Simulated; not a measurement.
# The complex V_Ga-O_N in GaN (F-43m) at charge 0, part 2 of 2

Aim: the structure, spin and electronic states of V_Ga-O_N in GaN (F-43m) with charge 0. The model is a cell of 54 host atoms with 1 site emptied and O put on another atom's site.

Plane-wave PAW DFT, r2SCAN; relaxation and single points of a defect supercell.

So far: The starting structure; Relaxing the atoms, r2SCAN.

## (2) Relaxing the atoms, r2SCAN (continued)

Level of this step: plane-wave PAW DFT, r2SCAN; relaxation of all atoms of a defect supercell; PAW set soft_1.

Relaxation path:

```
step  energy less that of the first step (eV)  largest force component (eV/Å)
   1                                   0.0000                          2.0804
   2                                  -1.3607                          0.8857
   3                                  -1.7602                          0.0814
   4                                  -1.7566                          0.1670
   5                                  -1.7629                          0.0266
   6                                  -1.7633                          0.0123
```

Relaxation step 4 was tried and not accepted.

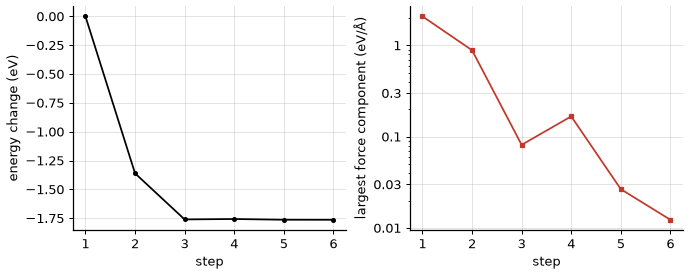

Energy and largest force along the relaxation.

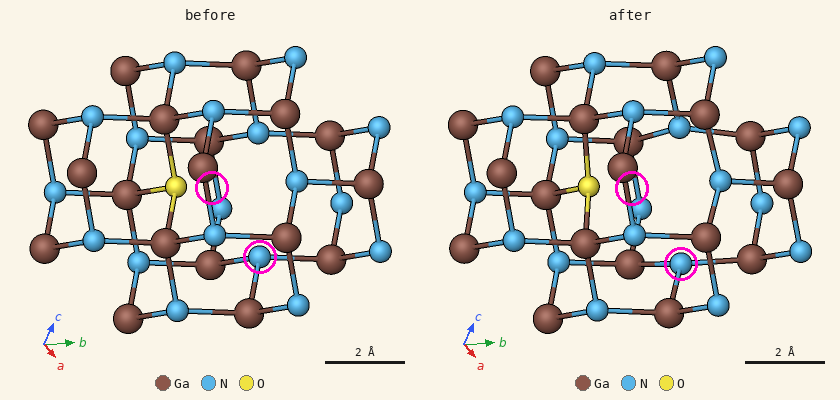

Before and after: the atoms that start within 5 Å of the centre. N34, which moves most, is ringed if it is among them. A ring with no atom in it marks the empty centre.

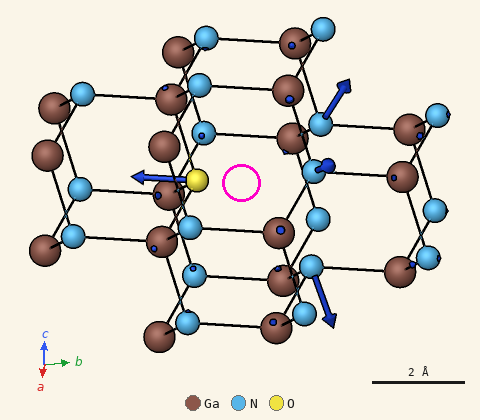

Displacements in the relaxation from the typed sites near the centre, exaggerated, the mean shift taken out; the longest in the cell stands for 0.20 Å. A ring marks the centre wherever it is empty.

The atoms that moved most (Å, from the sites as typed, ahead of the random displacement, the mean shift of all atoms taken out):

```
atom      dx      dy      dz  length
 N34  -0.111  -0.120   0.120   0.203
 N18   0.117  -0.117  -0.107   0.197
 O30  -0.113   0.111  -0.113   0.195
 N35   0.087   0.076   0.087   0.145
Ga31  -0.017  -0.023  -0.002   0.029
Ga52  -0.002  -0.022  -0.017   0.028
Ga21   0.024  -0.002   0.008   0.025
 Ga5   0.007   0.000   0.022   0.023
```

The largest force component ends at 0.0123 eV/Å, within the tolerance of 0.02 eV/Å. The energy fell by 1.76 eV, counted from the randomly displaced start.

The atoms nearest to the centre after the run:

```
atom  distance (Å)
 O30         1.176
Ga46         2.470
Ga25         2.471
Ga29         2.481
 N35         2.580
 N18         2.635
 N34         2.638
Ga52         3.294
Ga31         3.295
 N47         3.315
 N45         3.315
 N26         3.316
  N8         3.318
Ga13         3.318
Ga50         3.318
 N28         3.319
```

## (3) Levels and charges at this geometry

This run also reports how far each state near the gap is spread, and the spin density at the nuclei.

q0_M2.point/input.yaml

```yaml
crystal:
  checkpoint: "../q0_M2.relax.run"
  host: checkpoint
basis:
  ecutwfc: 500
  xc_grid: 2
hamiltonian:
  xc: r2scan
  pseudopotentials: { kind: paw, paw: { folder: soft_1 } }
kpoints:
  mp_grid: { grid: [2, 2, 2], shift: [0.5, 0.5, 0.5] }
magnetization:
  spin_polarized: true
  initial_magnetization: 2
  spin_locking: { lock_magnetization: hard }
scf:
  occupations: { method: fixed }
  max_iter: 100
output:
  forces: true
  eigenvalues: true
  charged_corrections:
    epsilon: 6.0
    static_epsilon: 10.56
    defect_position: [0.375, 0.541667, 0.708333]
  eigenstates: { localisation: true }
  populations: true
  efg: {}
  band_densities: [{ bands: [v1, v1] }, { bands: [c1, c1] }]
  write_density: true
  write_potential: true
  volumetric_format: npy
checkpoint:
  read: "../q0_M2.relax.run"
  write: "../q0_M2.point.run"
  compress: false
  write_wavefunctions: false
  write_every: 100000
```

Launch:

```
$ dft run input.yaml --threads 4 --pin off --max-ram 15073MiB --backend cpu --events-out ev --progress --plain --runs-dir out
```

Numbers of over 12 decimals in the logs are rounded to 6 here.

Output:

```text
[...]
crystal.checkpoint: the structure is that of <dir>, a `relax` run, at its step 6: its result, under r2scan at a charge of 0 e; 53 atoms read, 0 with a starting moment; crystal.structure_sha256 for this input is
[...]
Crystal: 53 atoms, lattice volume = 614.353 Å³
Basis set: ecut = 500 eV, 15593 PW (Γ), exchange–correlation on 144×144×144 points (8 copies of the dense FFT grid, shifted against one another)
Bands: 291, of which v1, the nominal top of the filled ones, is band 237 counted from 1 (236 counted from 0)
Symmetry: 1 space group operations
[...]
k-points: 4 of 8 (time reversal used)
[...]
Stability of the state it starts from, as read at its close in the collinear treatment: not read, because the mixer in use, unlike msr1, does not test its closes by its own steps (another_mixer); its run was given moments
Starting moments: Σ|m| = 2 μB on 53 of 53 sites; this step starts from the density that it was given
[...]
SCF iter   1: F=—  HF=-109149.891624 eV  |F-HF|=—  |Δ(HF+E_count)|=         —  Δρ=1.46e-6 (↑1.41e-6 ↓1.46e-6)  dr2=4.53e-8  dr2_τ=1.98e-10  dr2_m=1.23e-10  M=2.000 μB ∫|m|=2.373 μB  β_m=1.20  ethr=3.03e-11  ⟨swp⟩=3.0  Hψ=5738  notcnv=0
[...]
SCF iter   2: F=-109149.891624 eV  HF=-109149.891624 eV  |F-HF|=2.91e-11  |Δ(HF+E_count)|=   1.11e-9  Δρ=1.08e-6 (↑1.05e-6 ↓1.08e-6)  dr2=2.53e-8  dr2_τ=1.29e-10  dr2_m=1.24e-10  M=2.000 μB ∫|m|=2.373 μB  ethr=9.56e-12  ⟨swp⟩=6.0  Hψ=10393  notcnv=0
SCF 1 converged in 2 iterations: F = -109149.891624 eV  dr2 = 2.53e-8
[...]
this state was not tested for a lower state beside it, because the mixer in use, unlike msr1, does not test its closes by its own steps (another_mixer; see scf.mixing.algorithm and scf.lower_state_search)
SCF converged after 2 iterations
Magnetization: 2.0000 μB (238.0000 up, 236.0000 down)
Absolute magnetization: 2.3752 μB (∫|ρ↑−ρ↓|, with the PAW one-centre terms)
[...]
Per-site moments (μB) at R_I (Å): [(8.151277816725932e-5, 0.803018), (0.000853341, 0.802623), (0.000100405, 0.803216), [... 50 left out ...]
Free energy (F): -109149.891624 eV
[...]
Internal energy: -109149.891624 eV  (E = F + TS)
E sigma→0 (E₀):  -109149.891624 eV
Fermi energy:    9.282701 (↑ 8.850042, ↓ 9.282701) eV
[...]
--- Forces (eV/Å), atoms counted from 1 ---
  atom   1  Ga     0.00307703    -0.00153440    -0.00336255
  atom   2  N     -0.00089826     0.00006875     0.00026680
  [... 15 atoms left out ...]
  atom  18  N     -0.00280746     0.00214815    -0.00255437
  [... 6 atoms left out ...]
  atom  25  Ga     0.00059829     0.00883558     0.00005142
  [... 3 atoms left out ...]
  atom  29  Ga    -0.00882566    -0.00238271     0.00386238
  atom  30  O      0.00112974    -0.00207982     0.00069141
  atom  31  Ga    -0.00135150     0.00485829     0.00167186
  [... 2 atoms left out ...]
  atom  34  N      0.00164714     0.00013099    -0.00249482
  atom  35  N     -0.00030680    -0.00329234    -0.00089524
  [... 10 atoms left out ...]
  atom  46  Ga    -0.00258360    -0.00001995     0.00214683
  atom  47  N     -0.00155260     0.00161992     0.00110999
  [... 4 atoms left out ...]
  atom  52  Ga     0.00323465    -0.00352684     0.00444691
  [... 1 atom left out ...]
  max |Σ_I F_I| component: 3.87e-3 eV/Å
--- PAW observables at the nuclei: V_zz in 10²¹ V/m², potentials from the cell's mean, atoms counted from 1 ---
  [... 34 lines on atoms farther from the defect left out ...]
  atom  18  N  V_zz =    +4.558140   η = 0.0237   by run symmetry: allowed
            electrostatic potential = -517.250349 V   contact ρ = 1414.173879 e/Å³   contact ρ_s (e/Å³): all electrons +0.879632, valence +1.572275
  [... 12 lines on atoms farther from the defect left out ...]
  atom  25  Ga V_zz =    +5.485324   η = 0.1623   by run symmetry: allowed
[...]
atom  29  Ga V_zz =    +5.630572   η = 0.2729   by run symmetry: allowed
[...]
atom  30  O  V_zz =    -9.288644   η = 0.0028   by run symmetry: allowed
[...]
atom  31  Ga V_zz =    -3.837341   η = 0.4150   by run symmetry: allowed
[...]
atom  34  N  V_zz =    +4.752604   η = 0.0235   by run symmetry: allowed
[...]
atom  35  N  V_zz =    +1.849353   η = 0.1693   by run symmetry: allowed
[...]
atom  46  Ga V_zz =    +5.499178   η = 0.1703   by run symmetry: allowed
[...]
atom  47  N  V_zz =    +0.553000   η = 0.4147   by run symmetry: allowed
[...]
atom  52  Ga V_zz =    -3.809418   η = 0.4175   by run symmetry: allowed
[...]
--- Band table (eV; the first three rows and the last of 8) ---
[...]
[... further k-points left out ...]
--- Löwdin populations: 53 sites ---
  site symbol       q [e]    m [muB]
     0     Ga     12.1605     0.0004
     1      N      5.8055     0.0012
  [... 15 atoms left out ...]
    17      N      5.6316     0.6852
  [... 6 atoms left out ...]
    24     Ga     12.0898    -0.0014
  [... 3 atoms left out ...]
    28     Ga     12.0900    -0.0017
    29      O      6.7031     0.0101
    30     Ga     12.1638    -0.0199
  [... 2 atoms left out ...]
    33      N      5.6260     0.7001
    34      N      5.7076     0.4806
  [... 10 atoms left out ...]
    45     Ga     12.0897    -0.0014
    46      N      5.8068    -0.0002
  [... 4 atoms left out ...]
    51     Ga     12.1638    -0.0200
  [... 1 atom left out ...]
  spilling = 0.001763 (of n_electrons = 474.000000)
--- Band densities, each state counted as filled ---
  window                                       electrons  max residual (eV)  cut levels
  bands: [v1, v1]                    1.000000 + 1.000000             2.9e-5           0
  bands: [c1, c1]                    1.000000 + 1.000000             2.9e-5           0
```

Elapsed: 2.1 min, on 4 threads of Arm Neoverse V2, shared host; peak memory 4.7 GiB; 7.8 min of CPU time.

From eigenstates.tsv, first k-point; energies on the run's zero. The participation number counts the atoms that a state is spread over, of 53; bands count from 0.

```
spin  band  energy (eV)  occupation  participation  largest share on  share
down   230        8.233        1.00           28.1               N20   0.07
down   231        8.423        1.00           30.5               N35   0.08
down   232        8.427        1.00           30.1               N35   0.07
down   233        8.811        1.00           29.3               N35   0.06
down   234        8.813        1.00           28.8               N35   0.06
down   235        9.184        1.00            8.1               N35   0.27
down   236        9.954        0.00            4.8               N35   0.39
down   237       10.318        0.00            3.8               N34   0.37
down   238       11.880        0.00           51.4                N8   0.02
down   239       13.614        0.00           49.0              Ga29   0.03
down   240       13.676        0.00           45.2              Ga25   0.04
  up   232        8.223        1.00           23.5               N18   0.10
  up   233        8.403        1.00           33.9               N35   0.07
  up   234        8.434        1.00           27.8               N34   0.07
  up   235        8.498        1.00            5.0               N35   0.42
  up   236        8.848        1.00           32.5               N32   0.04
  up   237        8.850        1.00           34.0               N37   0.04
  up   238       11.822        0.00           51.6               N12   0.02
  up   239       13.583        0.00           50.3              Ga29   0.03
  up   240       13.643        0.00           44.0              Ga25   0.05
  up   241       13.749        0.00           47.9              Ga42   0.04
  up   242       13.765        0.00           48.6              Ga27   0.03
```

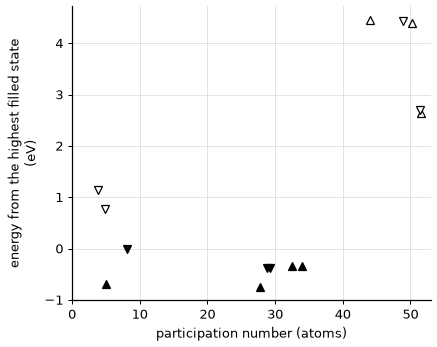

States next to the filling edge at the first k-point: energy against spread. Filled marks are occupied, open marks empty; triangles up and down are the spins.

Under r2SCAN at the first k-point of a 2×2×2 shifted mesh, the highest filled state is spin down, spread over 8 of 53 atoms, and the lowest empty one, 0.77 eV above it, is spin down, spread over 5 of 53 atoms.

Löwdin populations of the atoms near the centre, and their excess over far atoms of the same element, which can also hold differences between inequivalent host sites (the log counts sites from 0):

```
atom  distance from the centre (Å)  electrons  excess
 O30                          1.18      6.703       -
Ga46                          2.47     12.090  -0.072
Ga25                          2.47     12.090  -0.072
Ga29                          2.48     12.090  -0.071
 N35                          2.58      5.708  -0.096
 N18                          2.64      5.632  -0.172
 N34                          2.64      5.626  -0.177
Ga52                          3.29     12.164   0.002
```

The largest moments in the atoms' spheres: N34 0.49, N18 0.48, N35 0.34, N53 0.07, N32 0.07, N49 0.07 μB.

Contact couplings A = (2/3) μ0 ge μB gN μN ρs / (2S h), for each element's most abundant magnetic isotope:

```
atom  isotope  distance from the centre (Å)  contact spin density (e/Å³)  A (MHz)
Ga33     69Ga                          3.32                       -0.737    -58.8
Ga17     69Ga                          3.32                       -0.735    -58.6
Ga50     69Ga                          3.32                       -0.690    -55.0
Ga13     69Ga                          3.32                       -0.682    -54.4
Ga21     69Ga                          4.02                       -0.630    -50.2
 Ga5     69Ga                          4.02                       -0.623    -49.7
Ga52     69Ga                          3.29                       -0.603    -48.1
Ga31     69Ga                          3.30                       -0.598    -47.7
Ga23     69Ga                          4.00                       -0.487    -38.8
 N34      14N                          2.64                        0.891     21.3
```

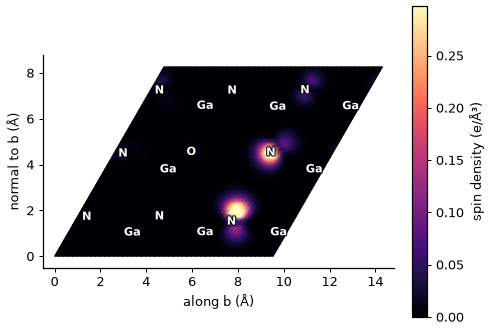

Spin density in the bc plane at fractional x = 0.375, through the centre, with atoms of Ga and N and O within 0.45 Å of it.

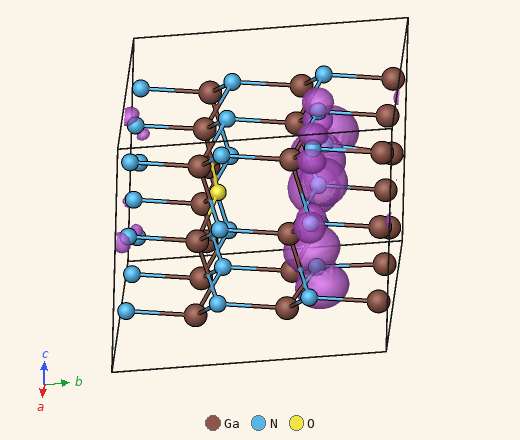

Surface of spin density = 0.038 e/Å³, which holds about 70 % of the integral of its size.

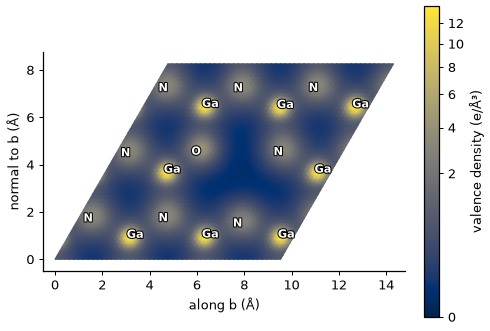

Valence density in the bc plane at fractional x = 0.375, through the centre, with atoms of Ga and N and O within 0.45 Å of it. It is the smooth field of the valence electrons, not physical close to the nuclei. The colour scale is stretched toward low values.

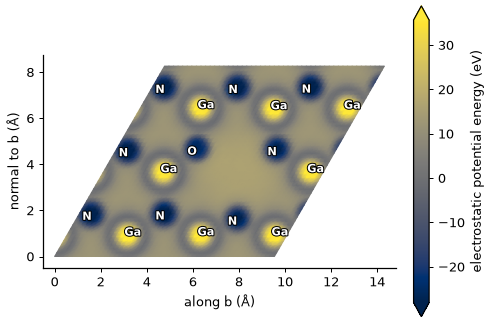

Electrostatic potential energy in the bc plane at fractional x = 0.375, through the centre, with atoms of Ga and N and O within 0.45 Å of it. With pseudopotentials it is smooth inside the atoms' cores, unlike the true potential.

## (4) Results

| Property | Result |
| --- | --- |
| charge | 0 |
| total moment | 2.00 μB, locked in the input |
| energy gained in the first finished relaxation of this state as set up | 1.76 eV, from the randomly displaced start |
| largest displacement from the ideal sites | 0.20 Å |
| atoms nearest to the centre | O 1.18, Ga 2.47, Ga 2.47, Ga 2.48, N 2.58, N 2.64, N 2.64 Å |
| highest filled state at the first k-point | spin down, spread over 8 of 53 atoms |
| lowest empty state at the first k-point | 0.77 eV above it, spin down, spread over 5 of 53 atoms |
| largest moment in an atom's sphere | 0.49 μB on N34; 1 other comes within a tenth of that |
| largest contact hyperfine coupling | -59 MHz (69Ga, Ga33) |

In words: At charge 0 the cell relaxes by 1.76 eV from its start (a figure that depends in part on that start) in its first finished relaxation; after the last one (r2SCAN) atoms stand up to 0.20 Å from the ideal sites; at the first k-point the highest filled state is spread over 8 of 53 atoms and the lowest empty one lies 0.77 eV above it. The energy fell by 1.763 eV from the randomly displaced start; against the sites as typed, N34 ends farthest off, by 0.20 Å, once the mean shift is taken out. What this leaves open: r2SCAN makes the gap too small and tends to spread out bound carriers.

[Logs are printed without paths, hosts, clocks, repeated set-up lines and the standing remarks that a program may print on its own settings, such as how far it seeks lower states.]

[Hosts, paths, dates, database ids (printed as entryN), source tags and the programs' standing remarks are cut or masked in the printed files.]

[A defect's name tells the site on which it was built; relaxed atoms can leave that site.]

[For some hosts the program warned that the k-mesh of the response run may be too coarse for force constants and the static dielectric constant; such warnings are not shown here.]
